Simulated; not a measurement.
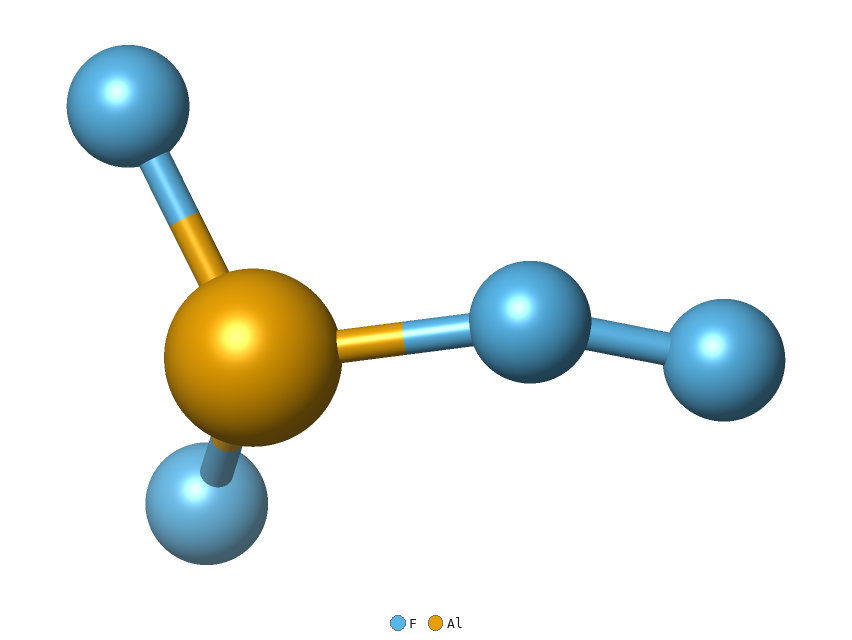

The picture shows the input geometry.

The calculation was set up as follows.

```yaml
crystal:
  periodic: [false, false, false]
  atoms:
    - {symbol: F, position_ang: [-0.101492, -0.294048, 1.659994]}
    - {symbol: Al, position_ang: [-0.000003, 0.000002, 0.000002]}
    - {symbol: F, position_ang: [-1.343001, 0.895813, -0.496204]}
    - {symbol: F, position_ang: [0.034543, -1.469894, -0.830998]}
    - {symbol: F, position_ang: [-2.254744, 1.185700, -1.220560]}
basis:
  gaussian: {orbitals: def2-SVPD}
total_charge: -1
hamiltonian: {xc: pbe, dispersion: d4}
relax: {f_tol: 0.03, max_steps: 250}
```

It was started with:

```sh
dft run in.yaml --threads 2 --pin off --events-out ev --progress --plain --max-ram 4352MiB
```

What the program printed (its end):

```
mean field -17451.80810650 eV, -641.3421186535 hartree, gradient 5.1e-5 eV, S^2 0.000000; 1 other end points of the search recorded, 0 dependent functions left out
the calculation of the forces begins
reference -17451.80814977 eV, -641.3421202438 hartree; 25, 25 occupied and 91, 91 virtual orbitals, 969 factors
Total energy: -17451.88969917 eV, -641.3451171287 hartree
Atom 0 at    -0.703985    -0.271778     1.521247 Å, force    -0.007189     0.025271    -0.016442 eV/Å
Atom 1 at    -0.733546     0.064734    -0.176138 Å, force    -0.005065    -0.019055    -0.012033 eV/Å
Atom 2 at     0.185336     1.492047    -0.509550 Å, force     0.003053    -0.003148     0.017775 eV/Å
Atom 3 at    -0.045584    -1.274873    -1.028380 Å, force    -0.008965     0.008758    -0.005761 eV/Å
Atom 4 at    -2.366918     0.307443    -0.694944 Å, force     0.018165    -0.011826     0.016461 eV/Å
Dipole moment:    -0.000994     0.002650     0.002849 e Å
```

Time and hardware: the calculation behind this (5 atoms in its input) needed 26 s (wall time) on 2 threads of AMD EPYC 7R13. The host was shared, and the program was a development build.
